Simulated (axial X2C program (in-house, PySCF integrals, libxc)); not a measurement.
# Run report: AtH⁺, relativistic diatomic calculation

AtH⁺, single determinant with Ω = 3/2. Computed at this level: PBE0, two-component X2C with atomic mean-field Coulomb and Gaunt terms, At dyall-cv3z, H dyall-v3z (cores contracted) (axial X2C program (in-house, PySCF integrals, libxc)).

## The input
```
{"zs": [85, 1], "q": 1, "bas": ["dyall-cv3z", "dyall-v3z"], "levels": ["PBE0", "HF", "B3LYP"], "cc": true, "r0": 1.79, "thr": -1.0, "nmax": 90, "npts": 10, "nst": 2, "ntry": 6}
```

The line is the task of a batch: nuclear charges, charge, bases, the levels to run, a first guess of the distance and further settings. This report covers PBE0 with spin-orbit coupling. The log is that of the reference distance 1.747 Å.

Hardware: 1 thread of Arm Neoverse V1, 24 GiB of memory available, shared host.

Launched within a batch (the task file carries these settings):
```bash
python <driver script> task.json out
```

## Log
```
two-component X2C + atomic mean field  PBE0
basis functions 165  fitting functions 914  grid points 5073
iter        total energy     max residual
   1     -22884.638008003     8.36e+00
   2     -22884.971439580     4.10e-03
   3     -22884.971553293     5.19e-03
   4     -22884.971826885     3.76e-04
   5     -22884.971828515     2.18e-04
   6     -22884.971829033     1.09e-04
   7     -22884.971829261     1.03e-05
   8     -22884.971829262     6.56e-06
converged
one-electron -31231.58179686  Coulomb 8765.05170411  exact exchange -103.71937603  xc functional -317.49872052  nuclear repulsion 25.74703087  atomic mean-field constant -22.97067083
```

## The points of the curve

```
R (Å)    E (hartree)  dipole (D; origin at the first atom, positive when the second is positive)  highest filled (eV)  lowest empty (eV)
1.520  −22884.952999                                                                        0.55               −14.74             −11.72
1.590  −22884.963809                                                                        0.56               −14.71             −11.68
1.642  −22884.968578                                                                        0.57               −14.68             −11.66
1.695  −22884.971104                                                                        0.58               −14.66             −11.63
1.747  −22884.971829                                                                        0.61               −14.63             −11.61
1.808  −22884.970881                                                                        0.64               −14.61             −11.58
1.869  −22884.968434                                                                        0.69               −14.58             −11.55
1.948  −22884.963681                                                                        0.75               −14.55             −11.52
2.044  −22884.956211                                                                        0.85               −14.52             −11.48
2.184  −22884.943575                                                                        1.03               −14.47             −11.42
```

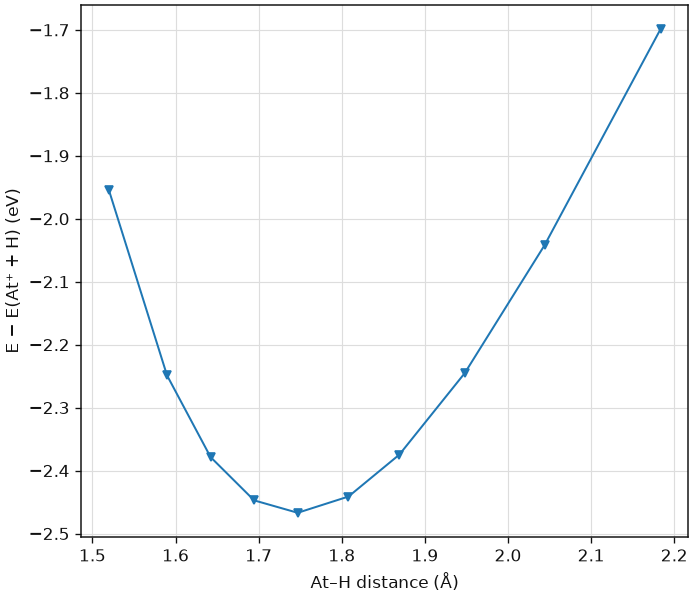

**Figure 1.** Energy at 10 bond lengths, for one set of occupations held fixed; the line joins the points. A polynomial of degree 6 through 9 points gives rₑ = 1.745 Å, ωₑ = 1969 cm⁻¹, ωₑxₑ = 32 cm⁻¹ and Bₑ = 5.518 cm⁻¹. The minimum lies 2.47 eV below At⁺ + H, each computed as one determinant at the same level.

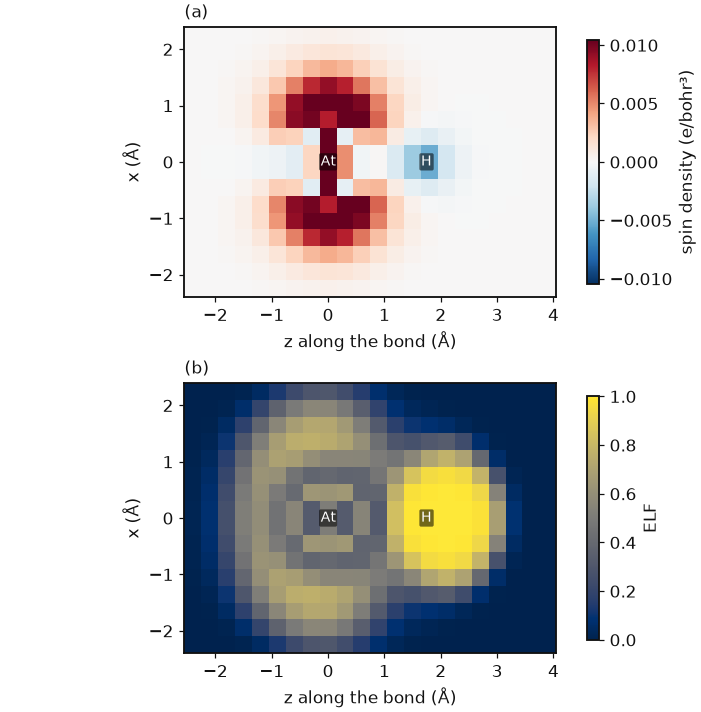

**Figure 2.** (a) spin density; (b) electron localisation function, in a plane that holds the axis, at 1.75 Å, on points 0.3 Å apart (one half computed, the other mirrored); the structure near the nuclei is finer than these points.

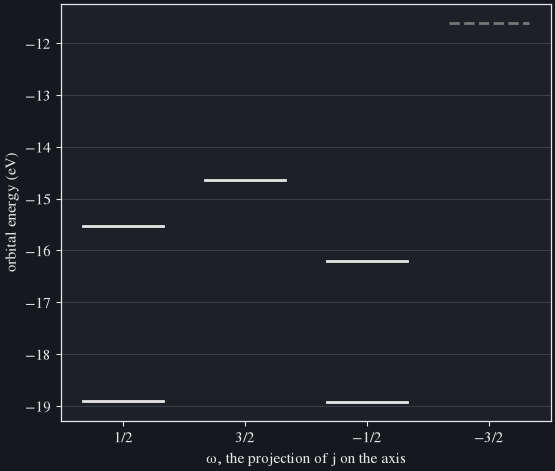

**Figure 3.** Orbital energies near the frontier at 1.75 Å, filled (solid) and empty (dashed). The highest filled spinor (3/2; 98 % At p, 2 % H p) lies at −14.63 eV, the lowest empty one (−3/2; 97 % At p, 2 % H p) at −11.61 eV.

## Summary

| quantity | value |
| --- | --- |
| outcome | converged |
| bond length rₑ | 1.745 Å |
| ωₑ | 1969 cm⁻¹ |
| energy at the minimum | −22884.97183 hartree |
| depth below the fragments | 2.47 eV |
| wall time | 5.2 s |
